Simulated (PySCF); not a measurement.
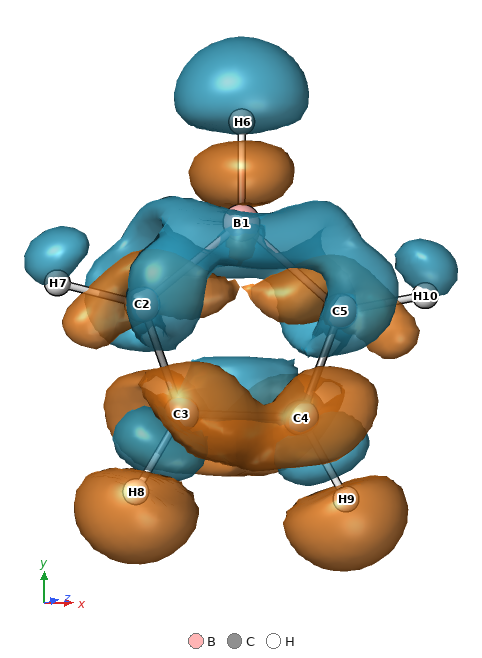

Figure 1: C4H5B, SMILES `B1C=CC=C1`. Change of the electron density in a uniform field of 0.51 V/Å, surfaces at ±0.005 e/Å³ (light blue: gain, orange: loss).

Level of theory: M06-2X/aug-cc-pVDZ (PySCF), at a geometry from GFN2-xTB. No frequency check shows the geometry to be a minimum.

Geometry (Å), atoms numbered from 1:

```
B1       0.0033    1.3315    0.0000
C2      -1.2288    0.3484    0.0000
C3      -0.7457   -0.8976    0.0000
C4       0.7418   -0.9005    0.0000
C5       1.2298    0.3436    0.0000
H6       0.0064    2.4965    0.0000
H7      -2.2847    0.5661    0.0000
H8      -1.3101   -1.8176    0.0000
H9       1.3026   -1.8227    0.0000
H10      2.2865    0.5571    0.0000
```

The field was applied in both directions; the picture shows the one opposite to the script's first.

### Along which Cartesian direction does the field point?

Along −y: electrons gather on the +y side, against the field.

### What dipole is induced, and what polarisability does it imply?

The induced dipole is 1.73 D (along the field); α along this axis, from the fields in both directions, is 68 bohr³ (10.0 Å³).

The PySCF run behind this (10 atoms in its input) needed 82 s of wall time on one thread of Intel Xeon Platinum 8375C (Ice Lake). The host was shared with other jobs.
